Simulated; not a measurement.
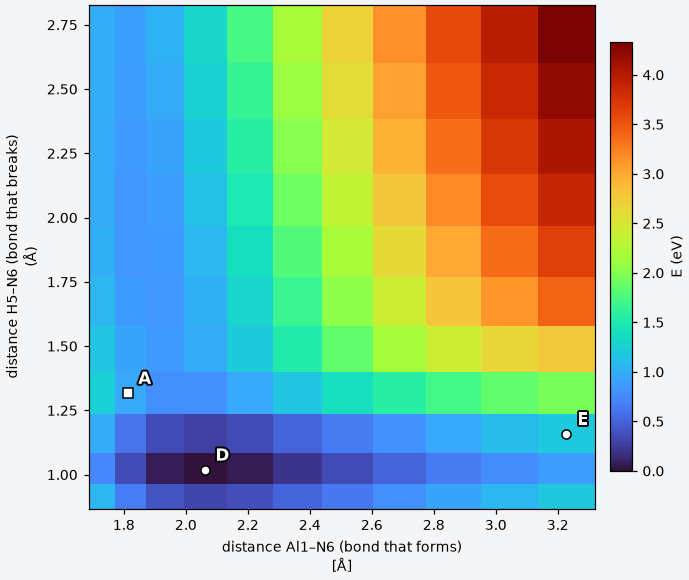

The reacting system AlH6NO (fragments AlH₃O + H₃N where the first distance is long, AlH₆NO where the second is long). 
- The first coordinate is: distance Al1–N6 (bond that forms); the second: distance H5–N6 (bond that breaks).
- Relaxed at each point: all other coordinates.
- Grid: 11 × 11 points.
- Points are written as (first, second).
- Energies are in eV, from the lowest grid point.
- Energies and slopes of some neighbouring points disagree (a jump in structure or state, or too coarse a mesh). The reference is spin-restricted, so regions where a bond is pulled apart into radicals lie too high.
- Method: RKS B3LYP-D4/def2-SVP.

The picture shows one coloured cell a grid point, lettered points.

### Is D the lowest point of the computed grid?

Yes. D, at (2.061 Å, 1.019 Å), has the lowest energy of the grid.

### Rank the lettered points by energy, lowest first.

D (0.00 eV), A (0.95 eV), E (1.20 eV).

The run behind this (9 atoms in its input) took 26 min of wall time on one thread of Arm Neoverse V2. Launch command: `dft run input.yaml --threads 1 --pin off --max-ram 2560MiB --backend cpu --events-out ev --progress --plain --runs-dir out`. The host was shared, so the time is rough. The program was a development build.
